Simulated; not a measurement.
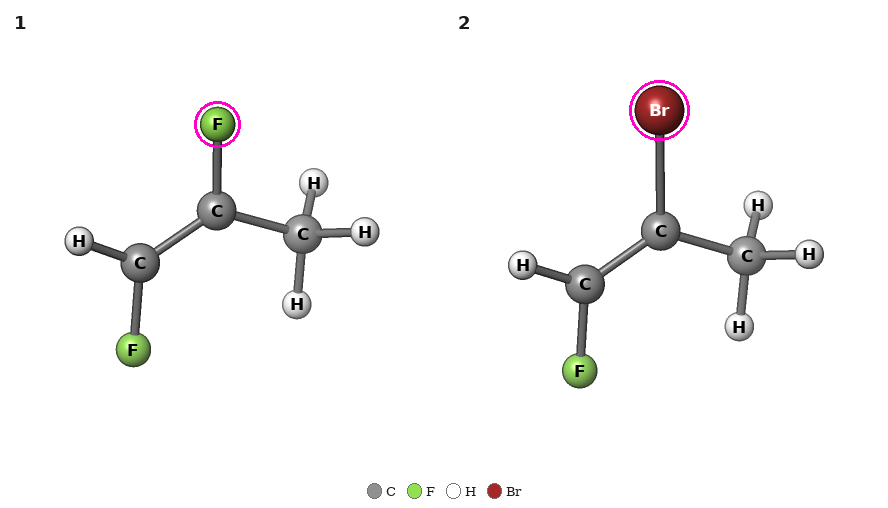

2 molecules with one skeleton, seen from the same side and at one scale; the atom that differs is circled. Each species is neutral and a spin singlet. Computed geometries: PBE0-D4/def2-TZVP optimisations, one conformation each. Properties computed with an electronic-structure code.

One atom differs, called X below: F in panel 1, Br in panel 2. Their formulas are C3H4F2 (`C/C(F)=C\F`), C3H4BrF (`C/C(Br)=C\F`).

### In which is the HOMO–LUMO gap larger (PBE0-D4/def2-SVP)?

In panel 1 (X = F).

### In which is the length of X–C larger (PBE0-D4/def2-TZVP)?

In panel 2 (X = Br).

Give the values. With PBE0-D4/def2-TZVP: length of X–C (Å), mean angle C–C–X (°). With PBE0-D4/def2-SVP: HOMO energy (Kohn–Sham orbital) (eV), HOMO–LUMO gap (eV). With ωB97M-V/def2-TZVPP: dipole moment (D).

```json
{"quantity": "length of X–C (Å)", "1 (F)": "1.346", "2 (Br)": "1.890", "2 − 1": "+0.544"}
{"quantity": "mean angle C–C–X (°)", "1 (F)": "115.8", "2 (Br)": "116.8", "2 − 1": "+1.0"}
{"quantity": "HOMO energy (Kohn–Sham orbital) (eV)", "1 (F)": "−7.02", "2 (Br)": "−7.00", "2 − 1": "+0.02"}
{"quantity": "HOMO–LUMO gap (eV)", "1 (F)": "7.79", "2 (Br)": "7.25", "2 − 1": "−0.54"}
{"quantity": "dipole moment (D)", "1 (F)": "0.70", "2 (Br)": "0.49", "2 − 1": "−0.21"}
```

Wall time of the runs with 9 atoms in the input: PBE0-D4/def2-SVP single point (2 runs), 0.95 to 1.5 s each; wB97M-V/def2-TZVPP single point (2 runs), 8 to 11 s each; PBE0-D4/def2-TZVP relaxation (2 runs), 16 to 24 s each. They ran on 2 to 4 threads of Arm Neoverse V1 (where recorded). The times give a sense of scale, and aren't a controlled comparison. Some hosts were shared, and the program was a development build.
